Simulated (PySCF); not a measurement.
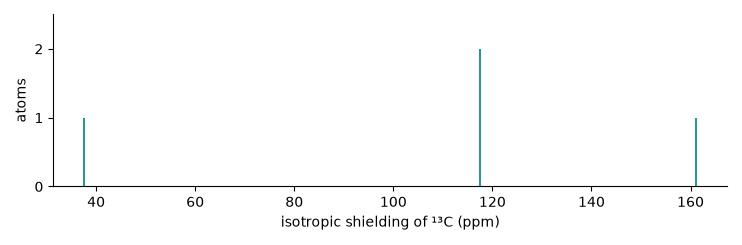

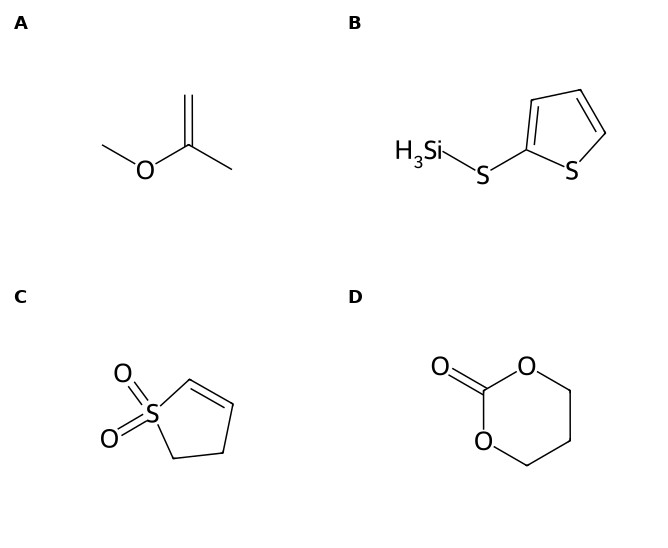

The sticks are computed shieldings of one of the molecules, for one fixed geometry (GFN2-xTB) with near-equal lines merged to their mean. Low shielding means a high chemical shift. Method: GIAO PBE0/pcSseg-1 NMR shielding, non-relativistic, gas phase (PySCF 2.14.0).

### Match the spectrum to a structure.

D, `O=C1OCCCO1`. Its 4 C atoms give lines at 37.5, 117.5 (2 atoms), 161.2 ppm.

Timing: 4 timed runs behind this (PBE0/pcSseg-1 NMR shielding; inputs of 13 atoms) took 9.6 to 20 s of wall time each, on one thread (processor not recorded).
